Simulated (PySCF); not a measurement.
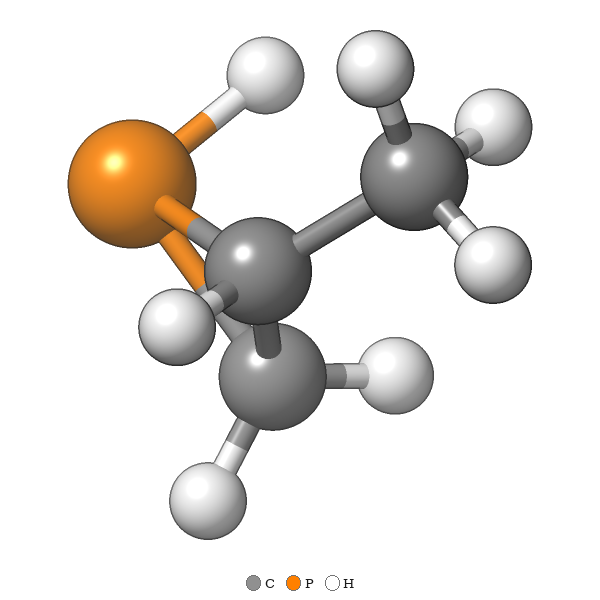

Ball-and-stick drawing of a structure.

The geometry was computed by an optimisation with GFN2-xTB. No frequency run is at hand to confirm it as a minimum.

Count the atoms of each element.

Answer. C3H7P, 11 atoms: 3 carbon, 7 hydrogen and 1 phosphorus.

How many bonds of each kind are drawn?

Answer. 6 C–H, 2 C–C, 2 C–P, 1 P–H.

The parts below concern this one geometry. Atoms keep their numbers from picture to picture.

## Symmetry

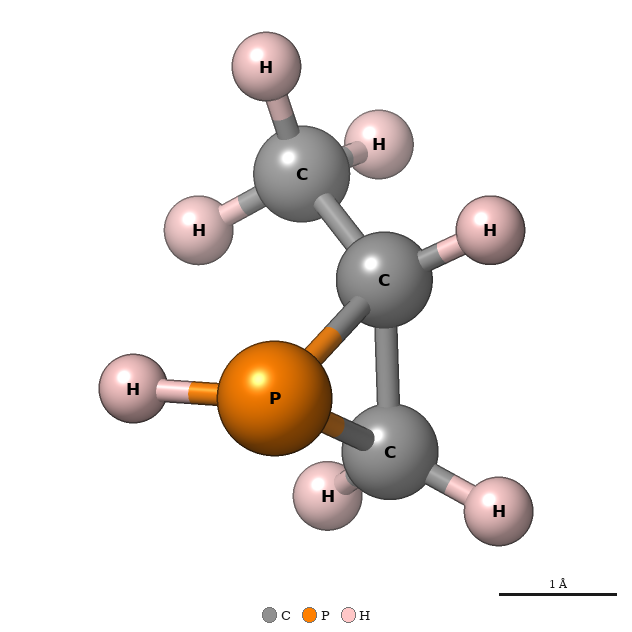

Distant atoms are faded towards the background colour. No frequency run is at hand to confirm it as a minimum. Masses are those of the most abundant isotopes; constants are for the rigid equilibrium geometry.

Classify the rotor and give the rotational constants (cm⁻¹).

Answer. An asymmetric top (C1): A = 0.371, B = 0.154, C = 0.127 cm⁻¹. Ray's parameter κ is −0.78, nearer the prolate limit.

## Dipole moment

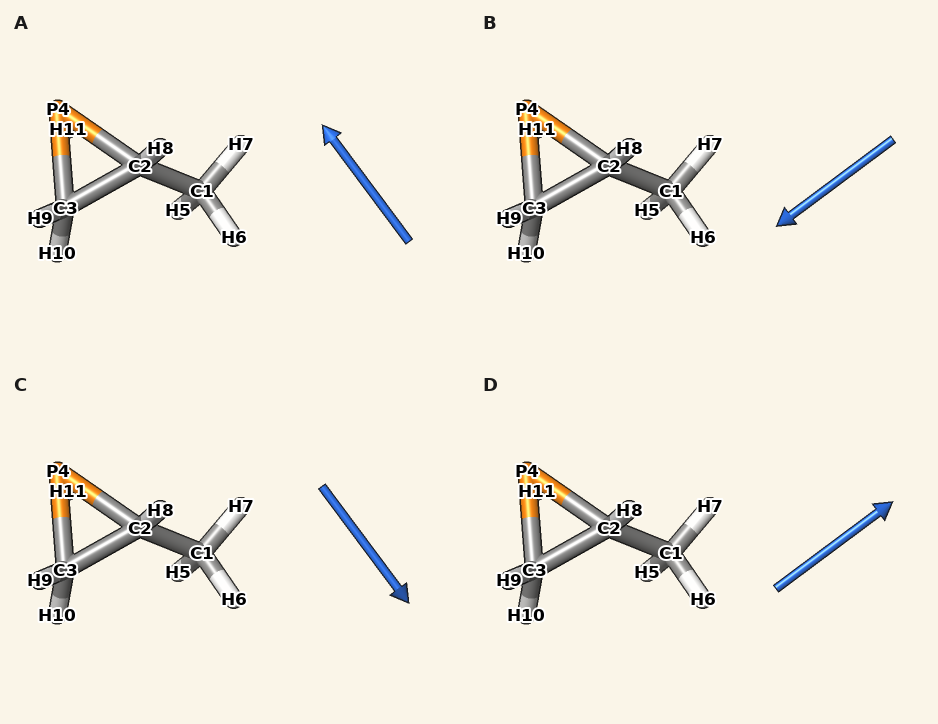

The same molecule four times, each with an arrow. No frequency run is at hand to confirm it as a minimum. Properties computed with PBE0/def2-SVPD, gas phase (PySCF 2.14.0).

Which arrow points along the dipole moment, from the negative to the positive end?

Answer. C. The dipole moment is 1.39 D; it points from the side of P4 to the side of H6 (the outermost atoms at the two ends).

## Core levels

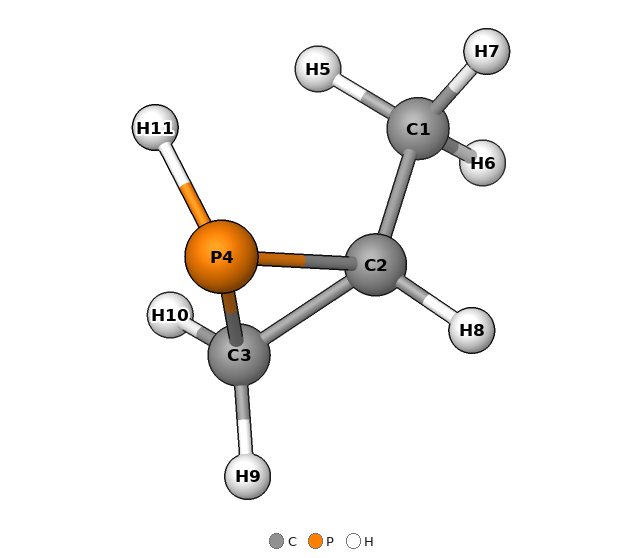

No frequency run is at hand to confirm it as a minimum. Method: delta-SCF UKS SCAN, pcX-2 on the ionised atom, pcseg-1 elsewhere, spin-free X2C (PySCF 2.14.0).

Give the core-electron binding energies (to vacuum; p and d levels without spin–orbit splitting) of C1 1s, C2 1s, C3 1s, P4 1s, P4 2p.

```json
{"atom": "C1", "level": "1s", "binding energy (eV)": "290.8"}
{"atom": "C2", "level": "1s", "binding energy (eV)": "290.7"}
{"atom": "C3", "level": "1s", "binding energy (eV)": "290.5"}
{"atom": "P4", "level": "1s", "binding energy (eV)": "2149.6"}
{"atom": "P4", "level": "2p", "binding energy (eV)": "136.3"}
```

## Excitation

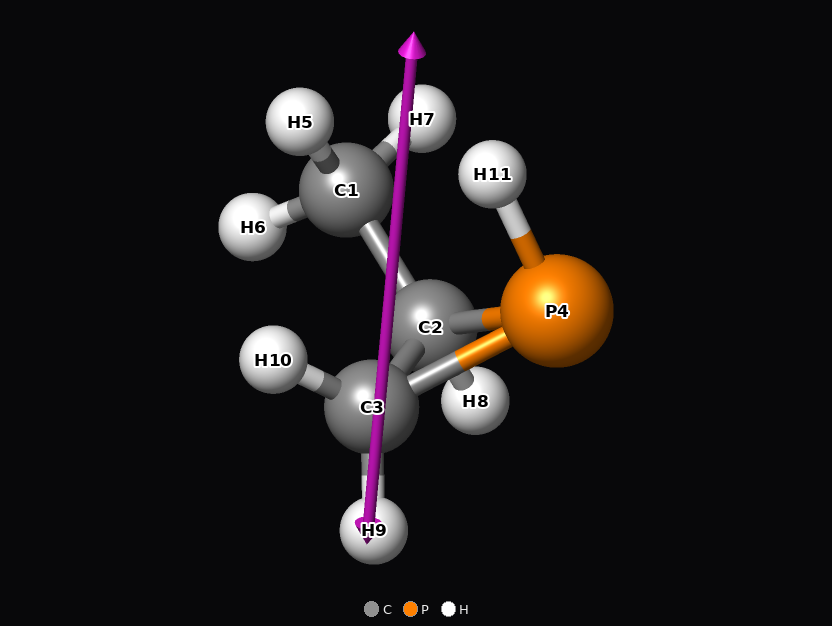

The double arrow shows the direction of the transition dipole to excited singlet state 5 (its length means nothing). No frequency run is at hand to confirm it as a minimum. Level of theory: TDDFT PBE0/def2-SVPD, vertical, gas phase, core orbitals frozen in the response (PySCF 2.14.0).

Give its energy, strength and character.

Answer. 7.42 eV (167 nm), oscillator strength 0.016, of mixed character, with the largest part HOMO → LUMO+3 (weight 0.48); transition dipole 0.76 D.

The geometry is semi-empirical. Around P such bond lengths and angles can be off by a tenth of an ångström or more and by several degrees, and values that hang on the shape move with them.

Of two timed runs behind this (inputs of 11 atoms), the shorter needed 9.7 s of wall time and the longer 26 s, on one thread of Arm Neoverse V1. For example: TDDFT PBE0/def2-SVPD, 9.7 s. The hosts were shared with other jobs.
